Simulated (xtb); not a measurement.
# Energy and gradient calculation of C2H3AlBrF

C2H3AlBrF, computed with GFN0-xTB (xtb 6.7.1).

The geometry comes from this level: GFN2-xTB.

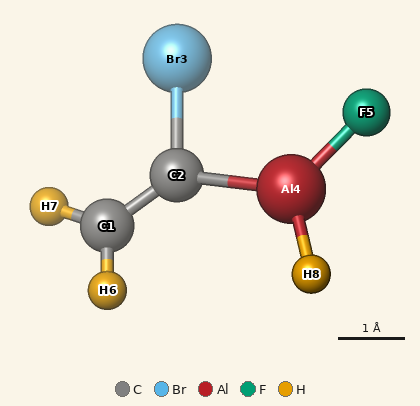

**Figure 1.** The structure (ball-and-stick view, seen at a tilt; atoms are numbered from 1 in the order of the input). Sticks mark near contacts. Bond lengths as drawn: Al–C 1.98 Å, Al–F 1.64 Å, Al–H 1.51 Å, Br–C 1.94 Å, C–C 1.33 Å and C–H 1.08 Å.

### Summary

- outcome: converged
- electrons treated: 28
- total energy: −14.757108 hartree
- dispersion energy: −0.002026 hartree
- basis functions: 38
- largest force: 0.812 eV/Å
- HOMO: −11.13 eV
- LUMO: −7.54 eV
- dipole moment: 1.97 D
- hardware: 1 thread of Intel Xeon (Sapphire Rapids), 16 GiB of memory available, shared host
- peak memory: 0.068 GiB

### The input (coord)
```
$coord
      2.452486564539      0.746366230182     -1.402233476256  c
      0.497375916002      0.762674566638      0.162403063150  c
      0.104860902655      3.555066169213      2.516321513029  br
     -2.391278335363     -1.538747291499      0.774749916574  al
     -4.577105646456     -0.995828975894      2.906172012539  f
      2.660583205383     -0.809275212871     -2.704765002177  h
      3.878511692704      2.206519812158     -1.468487274185  h
     -2.625453196726     -3.926775297927     -0.784160752675  h
$end
```

### File detailed.inp
```
$chrg 0
$spin 0
$end
```

Launched with:
```bash
xtb coord --gfn0 --grad -I detailed.inp > xtb.out
```

### Log
```
* xtb version 6.7.1
   ID    Z sym.   atoms
    1    6 c      1, 2
    2   35 br     3
    3   13 al     4
    4    9 f      5
    5    1 h      6-8

           -------------------------------------------------
          |                Calculation Setup                |
           -------------------------------------------------

          program call               : xtb coord --gfn0 --grad -I detailed.inp
          coordinate file            : coord
          omp threads                :                     1

molecular fragmentation (1/2 indicates fragments):
11111112
# atoms in fragment 1/2:     7     1
 fragment masses (1/2) :      151.92        1.01
CMA distance (Bohr)    :   6.369
constraining FC (au)   :  0.0500
########################################################################
[WARNING] Please study the warnings concerning your input carefully
-1- prog_main_parseArguments: The use of '--gfn0' is discouraged, please use '--gfn 0' next time
########################################################################

           -------------------------------------------------
          |                 G F N 0 - x T B                 |
           -------------------------------------------------

      * Hamiltonian:
        H0-scaling (s, p, d)           2.000000    2.486800    2.270000
        zeta-weighting                 1.000000
      * Dispersion:
        s8                             2.850000
        a1                             0.800000
        a2                             4.600000
        s9                             0.000000
      * Repulsion:
        kExp                           1.500000
        rExp                           1.000000
      * Coulomb:
        alpha                          0.000000
        third order                    atomic
        anisotropic                    false
      * Polar bond correction:
        rad-shift                      0.053700
        strength                      -0.012900
        en-exp                         3.484700
        en-scale                       0.509700

          ...................................................
          :                      SETUP                      :
          :.................................................:
          :  # basis functions                  38          :
          :  # atomic orbitals                  36          :
          :  # shells                           18          :
          :  # electrons                        28          :
          :  electronic temp.          300.0000000     K    :
          :  accuracy                    1.0000000          :
          :  -> integral cutoff          0.2500000E+02      :
          :  -> integral neglect         0.1000000E-07      :
          ...................................................
  Checking positiv definite overlap ...  done.

         #    Occupation            Energy/Eh            Energy/eV
      -------------------------------------------------------------
         1        2.0000           -0.8316163             -22.6294
       ...           ...                  ...                  ...
         8        2.0000           -0.4689005             -12.7594
         9        2.0000           -0.4515701             -12.2878
        10        2.0000           -0.4447619             -12.1026
        11        2.0000           -0.4434886             -12.0679
        12        2.0000           -0.4390347             -11.9467
        13        2.0000           -0.4140322             -11.2664
        14        2.0000           -0.4090395             -11.1305 (HOMO)
        15                         -0.2772327              -7.5439 (LUMO)
        16                         -0.2586547              -7.0384
        17                         -0.2356582              -6.4126
        18                         -0.1637942              -4.4571
        19                         -0.1507642              -4.1025
       ...                                ...                  ...
        36                          1.5426968              41.9789
      -------------------------------------------------------------
                  HL-Gap            0.1318069 Eh            3.5866 eV
             Fermi-level            0.0000000 Eh            0.0000 eV

 EHT (total)                   0 d,  0 h,  0 min,  0.002 sec
 EHT setup                      ...        0 min,  0.000 sec (  2.390%)
 Coordination number            ...        0 min,  0.000 sec (  0.922%)
 EEQ model density              ...        0 min,  0.000 sec (  1.058%)
 D4 Dispersion                  ...        0 min,  0.000 sec (  3.868%)
 Integral evaluation            ...        0 min,  0.001 sec ( 30.408%)
 Cholesky factorization         ...        0 min,  0.000 sec (  1.671%)
 Zeroth order Hamiltonian       ...        0 min,  0.000 sec ( 11.294%)
 Gradient calculation           ...        0 min,  0.001 sec ( 44.669%)

         :::::::::::::::::::::::::::::::::::::::::::::::::::::
         ::                     SUMMARY                     ::
         :::::::::::::::::::::::::::::::::::::::::::::::::::::
         :: total energy             -14.757107898837 Eh    ::
         :: gradient norm              0.025556557932 Eh/a0 ::
         :: HOMO-LUMO gap              3.586647056652 eV    ::
         ::.................................................::
         :: H0 energy                -14.802041719872 Eh    ::
         :: repulsion energy           0.127040392686 Eh    ::
         :: electrostat energy        -0.080080694950 Eh    ::
         :: -> Gsolv                   0.000000000000 Eh    ::
         ::    -> Gsasa                0.000000000000 Eh    ::
         ::    -> Gshift               0.000000000000 Eh    ::
         :: dispersion energy         -0.002025876701 Eh    ::
         :: short-range corr.         -0.000000000000 Eh    ::
         :: add. restraining           0.000000000000 Eh    ::
         :: total charge               0.000000000000 e     ::
         :::::::::::::::::::::::::::::::::::::::::::::::::::::

           -------------------------------------------------
          |                Property Printout                |
           -------------------------------------------------

    * Orbital Energies and Occupations

         #    Occupation            Energy/Eh            Energy/eV
      -------------------------------------------------------------
         1        2.0000           -0.8316163             -22.6294
         2        2.0000           -0.7349713             -19.9996
         3        2.0000           -0.6327126             -17.2170
         4        2.0000           -0.5728450             -15.5879
         5        2.0000           -0.5440245             -14.8037
         6        2.0000           -0.5192153             -14.1286
         7        2.0000           -0.4948085             -13.4644
         8        2.0000           -0.4689005             -12.7594
         9        2.0000           -0.4515701             -12.2878
        10        2.0000           -0.4447619             -12.1026
        11        2.0000           -0.4434886             -12.0679
        12        2.0000           -0.4390347             -11.9467
        13        2.0000           -0.4140322             -11.2664
        14        2.0000           -0.4090395             -11.1305 (HOMO)
        15                         -0.2772327              -7.5439 (LUMO)
        16                         -0.2586547              -7.0384
        17                         -0.2356582              -6.4126
        18                         -0.1637942              -4.4571
        19                         -0.1507642              -4.1025
        20                         -0.1121444              -3.0516
        21                         -0.0997263              -2.7137
        22                         -0.0979193              -2.6645
        23                         -0.0751888              -2.0460
        24                         -0.0583609              -1.5881
        25                         -0.0471811              -1.2839
       ...                                ...                  ...
        36                          1.5426968              41.9789
      -------------------------------------------------------------
                  HL-Gap            0.1318069 Eh            3.5866 eV
             Fermi-level            0.0000000 Eh            0.0000 eV

     #   Z          covCN         q      C6AA      α(0)
     1   6 c        2.924    -0.322    39.046    10.215
     2   6 c        2.733     0.066    27.995     8.635
     3  35 br       1.273    -0.209   186.400    22.028
     4  13 al       2.680     0.339   138.709    22.964
     5   9 f        0.672    -0.231    11.630     3.930
     6   1 h        0.926     0.160     1.326     1.801
     7   1 h        0.926     0.195     1.122     1.657
     8   1 h        0.887     0.001     3.052     2.734

 Mol. C6AA /au·bohr⁶  :       1930.225285
 Mol. C8AA /au·bohr⁸  :      96840.076867
 Mol. α(0) /au        :         73.963558

Wiberg/Mayer (AO) data.
largest (>0.10) Wiberg bond orders for each atom

 ---------------------------------------------------------------------------
     #   Z sym  total        # sym  WBO       # sym  WBO       # sym  WBO
 ---------------------------------------------------------------------------
     1   6 c    3.992 --     2 c    1.890     7 h    0.964     6 h    0.960
                             3 br   0.112
     2   6 c    3.769 --     1 c    1.890     3 br   1.057     4 al   0.802
     3  35 br   1.295 --     2 c    1.057     1 c    0.112
     4  13 al   2.784 --     5 f    0.940     8 h    0.880     2 c    0.802
     5   9 f    0.965 --     4 al   0.940
     6   1 h    0.991 --     1 c    0.960
     7   1 h    0.988 --     1 c    0.964
     8   1 h    0.902 --     4 al   0.880
 ---------------------------------------------------------------------------

Topologies differ in total number of bonds
Writing topology from bond orders to xtbtopo.mol

 dipole moment from electron density (au)
     X       Y       Z
   0.5783  -0.0732  -0.5121  total (Debye):    1.972

           -------------------------------------------------
          | TOTAL ENERGY              -14.757107898837 Eh   |
          | GRADIENT NORM               0.025556557932 Eh/α |
          | HOMO-LUMO GAP               3.586647056652 eV   |
           -------------------------------------------------

------------------------------------------------------------------------
------------------------------------------------------------------------
 total:
 *  cpu-time:     0 d,  0 h,  0 min,  0.010 sec
 * ratio c/w:     1.000 speedup
 SCF:
 *  cpu-time:     0 d,  0 h,  0 min,  0.002 sec
 * ratio c/w:     1.000 speedup
```

### Standard error
```
normal termination of xtb
```
